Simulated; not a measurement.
# NaCl(001) slab, 2 layers: vibrational entropy S against temperature, fitted and tested on a withheld row

System: NaCl(001) slab, 2 layers, 2 Cl and 2 Na in the cell. Cell as run: a = 3.876, b = 3.876, c = 29.440 Å, angles 90.0, 90.0, 90.0°, 4 atoms. From the study “NaCl(001) slab, 2 layers: from the cell to its phonons”.

Method: DFT PBEsol, scalar-relativistic, plane waves, PAW. Settings shared by all rows: cutoff 420 eV, 8×8×1 k-mesh, 4×4×1 q-mesh, fixed occupations. Values taken over the cell's volume include its vacuum. The program's warnings: phonon interpolation lacks quadrupole term and symmetry narrowed by fft grid. Without the field, the optical modes at Γ span 65 to 210 cm⁻¹. In a sheet or slab the interpolated bending branch near Γ is rough, since the rotational sum rule isn't imposed. The starting cell was built on a prototype and not taken from a measurement. These are harmonic frequencies at zero temperature: anharmonic shifts, linewidths and thermal expansion are left out.

Harmonic thermodynamic functions per atom, from the density of states. Interpolated from a 4×4×1 q mesh.

Computed values, one withheld:

```csv
temperature (K),vibrational entropy S (J/mol-atom/K)
0,0.00
100,14.01
200,28.24
300,37.71
400,44.64
500,50.10
600,54.58
700,58.39
800,61.69
900,64.61
1000,?
```

Q: Fit the rows given and predict the vibrational entropy S at temperature = 1000 K.

**Law.** At high temperature the harmonic entropy is S = 3R [ln(T/θ₀) + 1] + b/T², with kθ₀ the geometric mean of ħω, so S − 3R ln T is a straight line in 1/T² (3R = 24.943 J/(mol K), T in K). Only rows from 300 K up are used. In symbols, S − 3R ln T = c0 + c1 (10⁴/T²), with vibrational entropy S in J/mol-atom/K.

**Fit.** Least squares on 7 rows: the means are 0.0413953 for 10⁴/T² and -104.913 for S − 3R ln T; the sums about the means are Sxx = 0.00744136 and Sxy = 0.0376758. So c1 = Sxy/Sxx = 5.063 and c0 = -104.913 − c1 × 0.0413953 = -105.123.

```
temperature (K)    10⁴/T²  S − 3R ln T  computed     fit  computed − fit
            300   0.11111    -104.5617     37.71  37.711          -0.001
            400    0.0625    -104.8075     44.64  44.641          -0.001
            500      0.04    -104.9135     50.10  50.093           0.007
            600  0.027778    -104.9812     54.58  54.579           0.001
            700  0.020408    -105.0162     58.39  58.387           0.003
            800  0.015625    -105.0469     61.69  61.693          -0.003
            900  0.012346    -105.0649     64.61  64.614          -0.004
```

The intercept is 3R (1 − ln θ₀), so θ₀ = exp(1 − c0/3R) = 184 K, or 128 cm⁻¹.

**Prediction.** At temperature = 1000 K, 10⁴/T² = 0.01, the fit gives S − 3R ln T = -105.0724, so the law predicts 67.231 J/mol-atom/K. The computed value is 67.22 J/mol-atom/K, 0.011 below the prediction (under 0.1 % of it). The row lies beyond the fitted rows, so this is an extrapolation.

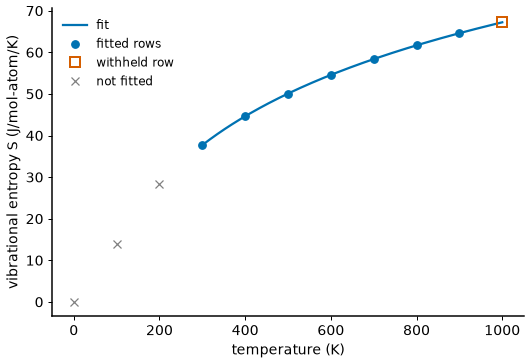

The rows, the fitted law and the withheld row.

Cost of the run (DFPT phonons, PBEsol, NaCl, 4 atoms, k-mesh 8×8×1, cutoff 420 eV, q-mesh 4×4×1): 4.8 min of wall time on 8 threads of Arm Neoverse V1, shared host.

[Logs are printed without paths, hosts, clocks, repeated set-up lines and the standing remarks that a program may print on its own settings, such as how far it seeks lower states.]

[Hosts, paths, dates, database ids (printed as entryN), source tags and the programs' standing remarks are cut or masked in the printed files.]
